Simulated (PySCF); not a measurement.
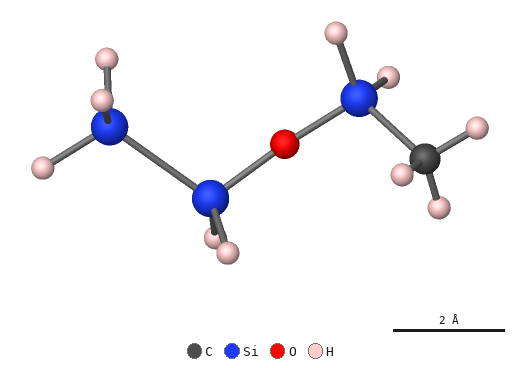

This is the input geometry for a relaxation of CH10OSi3. A ball-and-stick model, seen face on.

The start comes from GFN2-xTB. Its atoms were then displaced at random by about 0.01 Å.

Computed with PySCF 2.14.0, density-fitted response routines, PBE0-D3(BJ)/def2-SVP geometry optimisation, gas phase.

```xyz
15

C    -2.8084   -0.1167   -0.3601
Si   -1.4213    0.4322    0.7806
O    -0.0571   -0.2889    0.3297
Si    1.2293   -0.9613   -0.4787
Si    2.9479    0.5170   -0.4434
H    -3.7699    0.3755   -0.0708
H    -2.6225    0.1920   -1.3944
H    -2.9570   -1.1629   -0.3510
H    -1.6413    0.0031    2.1799
H    -1.1662    1.8745    0.6938
H     0.6781   -1.2784   -1.8108
H     1.4154   -2.2426    0.2193
H     3.1964    1.1266    0.8729
H     4.1767   -0.1390   -0.8376
H     2.7846    1.6515   -1.3480
```

**What does the optimiser find from here?**

H15 moves most after the best rigid fit: 0.73 Å. Largest moves by element: H 0.73 Å, O 0.52 Å, Si 0.24 Å, C 0.21 Å. Among the contacts that change: Si4–Si5 2.267 → 2.348 Å, Si2–O3 1.608 → 1.665 Å, Si5–H14 1.448 → 1.497 Å, C1–H8 1.057 → 1.101 Å. Bond angles that change, for instance: Si2–O3–Si4 167.2° → 143.6°, Si5–Si4–H12 117.7° → 110.4°, O3–Si4–H11 103.7° → 110.4°. The energy falls by 35.9 kJ/mol in 16 geometry steps.

Step by step:

```json
{"step": "0", "E − E(0), kJ/mol": "0.00"}
{"step": "1", "E − E(0), kJ/mol": "-32.69"}
{"step": "2", "E − E(0), kJ/mol": "-33.15"}
{"step": "3", "E − E(0), kJ/mol": "-33.28"}
{"step": "4", "E − E(0), kJ/mol": "-33.47"}
{"step": "5", "E − E(0), kJ/mol": "-33.81"}
{"step": "6", "E − E(0), kJ/mol": "-34.28"}
{"step": "7", "E − E(0), kJ/mol": "-34.95"}
{"step": "8", "E − E(0), kJ/mol": "-35.28"}
{"step": "9", "E − E(0), kJ/mol": "-35.42"}
{"step": "10", "E − E(0), kJ/mol": "-35.52"}
{"step": "11", "E − E(0), kJ/mol": "-35.63"}
{"step": "12", "E − E(0), kJ/mol": "-35.68"}
{"step": "13", "E − E(0), kJ/mol": "-35.75"}
{"step": "14", "E − E(0), kJ/mol": "-35.81"}
{"step": "15", "E − E(0), kJ/mol": "-35.87"}
{"step": "16", "E − E(0), kJ/mol": "-35.90"}
```

Final geometry:

```xyz
15

C    -2.6681    0.0000   -0.4593
Si   -1.3567    0.3756    0.8168
O    -0.0804   -0.6829    0.6704
Si    1.1707   -1.1400   -0.3216
Si    2.7528    0.5894   -0.4632
H    -3.5336    0.6698   -0.3334
H    -2.2807    0.1323   -1.4814
H    -3.0209   -1.0380   -0.3571
H    -1.9036    0.2233    2.1959
H    -0.8531    1.7757    0.6472
H     0.6588   -1.4669   -1.6925
H     1.7942   -2.3717    0.2464
H     3.2700    0.9329    0.8975
H     3.9018    0.1685   -1.3255
H     2.1335    1.8146   -1.0586
```

After the run, drawn alike:

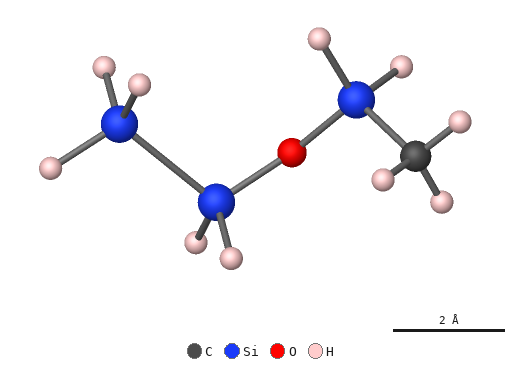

Cost: the PBE0-D3(BJ)/def2-SVP geometry optimisation behind this (15 atoms in its input) took 2.9 min on one thread of Arm Neoverse N1, with a peak memory of 0.56 GiB. The host was shared, so the time is rough.
